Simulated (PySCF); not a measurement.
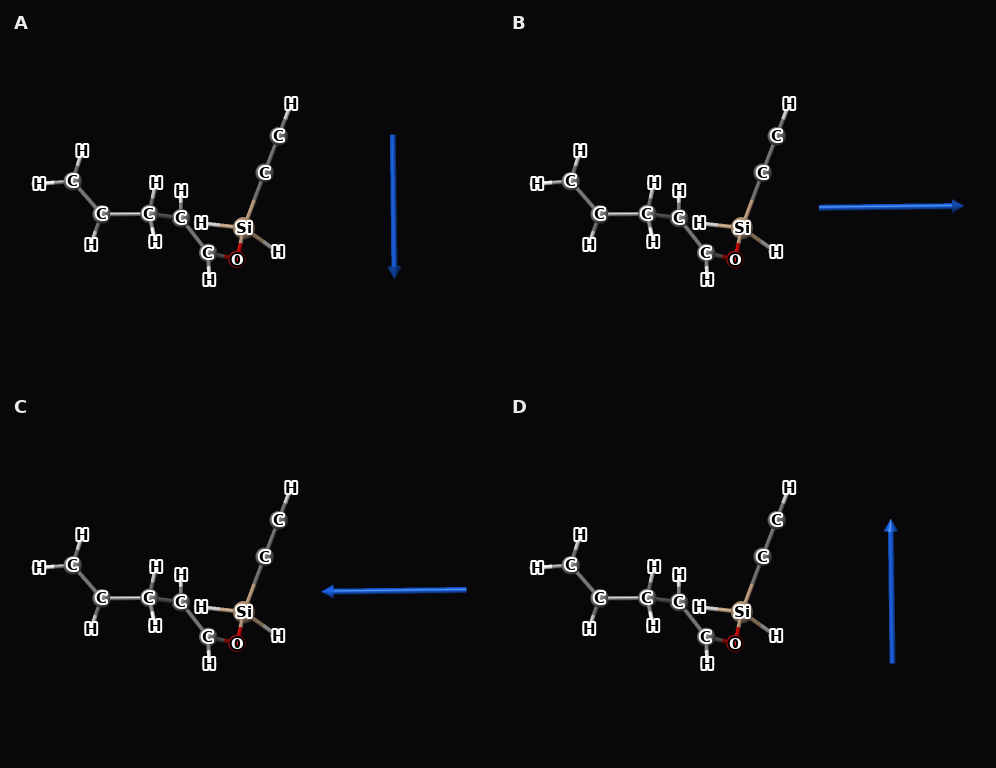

The same molecule four times, each with an arrow. Computed geometry: PBE0-D3(BJ)/def2-SVP optimisation. No frequency run is at hand to confirm it as a minimum. Properties computed with HF/pcSseg-1, gas phase (PySCF 2.14.0).

> Which arrow points along the dipole moment, from the negative to the positive end?

D. The dipole moment is 1.14 D.

Timing: the HF/pcSseg-1 NMR shielding run behind this (19 atoms in its input) needed 31 s (wall time) on one thread of Intel Xeon at 2.7 GHz, with a peak memory of 1.1 GiB. The host was shared with other jobs.
